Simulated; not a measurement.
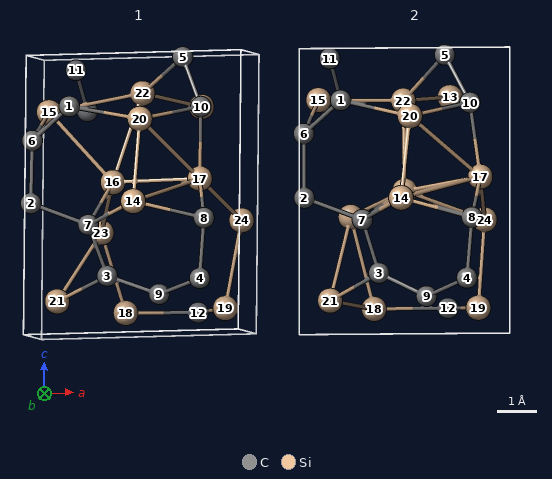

Two geometries of crystalline SiC (a generated structure, set up in P1) (coarse preliminary run), drawn at one scale. One is the start of a relaxation, the other its converged end. Style: ball-and-stick. Shown: the cell of the calculation (origin shifted), along the b axis.

Theory: DFT PBE, scalar-relativistic, plane waves, PAW. Set-up: plane-wave cutoff 420 eV; k-point mesh 4 × 4 × 3; occupations gaussian; smearing width 0.1 eV; no spin polarisation; cell and atoms relaxed; force threshold 0.04 eV/Å; at most 25 steps.

Which one is relaxed?

Structure 1 is the relaxed one. Case: elements placed on the diamond lattice with like neighbours, relaxed further on a centred mesh. After 13 accepted moves (19 points after the start) the energy has fallen by 45.9 meV per atom. The largest force component goes from 0.19 to 0.029 eV/Å. The pressure goes from 0.05 to 0.01 GPa. The line search rejected the trial steps at points 4, 11, 13, 17 of the run. At 2 points the geometry stayed and the basis and grid were re-selected for the new cell (energy shift of 2.0 meV per atom at most each time). Si16 moves most relative to the cell: 0.83 Å roughly along [−2 −1 1]. By element the largest moves are Si 0.83 Å, C 0.18 Å. The drawn cell changes as follows: a 5.997 → 5.952 Å (−0.7 %), b 6.823 → 6.773 Å (−0.7 %), c 7.436 → 7.265 Å (−2.3 %), α 91.4° → 93.6°, β 89.0° → 87.2°, γ 114.2° → 106.3°; the volume changes by +1.1 %. Some distances before and after: Si16–Si24 2.402 → 3.663 Å, Si17–Si23 2.440 → 3.338 Å, Si15–Si16 3.257 → 2.467 Å, Si18–Si21 2.515 → 3.087 Å. Bond angles that change, for instance: Si17–Si16–Si23 159.5° → 113.6°, Si16–Si17–Si24 58.5° → 99.3°, Si16–Si23–Si24 159.4° → 120.2°. The space group stays P1 (No. 1). Cost: 3.2 min on 4 threads of Intel(R) Xeon(R) 6975P-C (Granite Rapids), on a shared host, peak memory 1.1 GiB.
